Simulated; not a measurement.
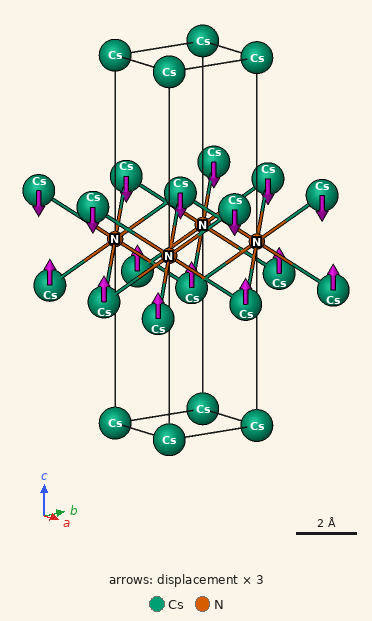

This is a relaxation of solid Cs$_{3}$N (a generated structure, set up in P-3m1) (coarse preliminary run). The starting structure is drawn; purple arrows show the displacements (the part carried along by the change of the cell is left out), magnified 3 times.

A ball-and-stick model of the cell of the calculation, seen slightly off an axis.

All numbers below come from an electronic-structure code, DFT PBE, scalar-relativistic, plane waves, PAW. Set-up: plane-wave cutoff 420 eV; k-point mesh 6 × 6 × 2; occupations gaussian; smearing width 0.1 eV; collinear spin; cell and atoms relaxed; force threshold 0.04 eV/Å; at most 70 steps.

Question: Which element moves most?

Answer: Caesium: up to 0.30 Å, against 0.00 Å for nitrogen.

Question: What did the optimiser do to the structure, and how much energy did it gain?

Answer: The largest moves relative to the cell, 0.30 Å, are those of Cs atoms. N stays in place. The volume changes by −2.5 %, with a = b 4.789 → 4.788 Å (0.0 %), c 12.421 → 12.119 Å (−2.4 %). Among the contacts that change: Cs–N 3.285 → 3.112 Å. Bond angles that change, for instance: Cs–N–Cs 93.6° → 100.6°, N–Cs–N 93.6° → 100.6°, Cs–N–Cs 86.4° → 79.4°. The space group stays P-3m1 (No. 164). Over 3 accepted moves (4 points after the start) the energy falls by 58.1 meV per atom. Largest force component: 0.54 eV/Å at the start, 0.015 eV/Å at the end. Pressure: −0.48 GPa at the start and 0.07 GPa at the end. At 1 point the geometry stayed and the basis and grid were re-selected for the new cell (energy shift of 0.3 meV per atom at most each time). The run may lie on a higher electronic state than the lowest, so the end point isn't shown to be the ground-state structure.

Time and hardware: the PBE cell relaxation behind this (4 atoms in its input) took 71 s of wall time on one thread of Arm Neoverse V1, with a peak memory of 0.55 GiB. Command: `dft run input.yaml --threads 1 --pin off --max-ram 2048MiB --backend cpu --events-out ev --progress --plain --runs-dir out`. The host was shared, and the program was a development build.
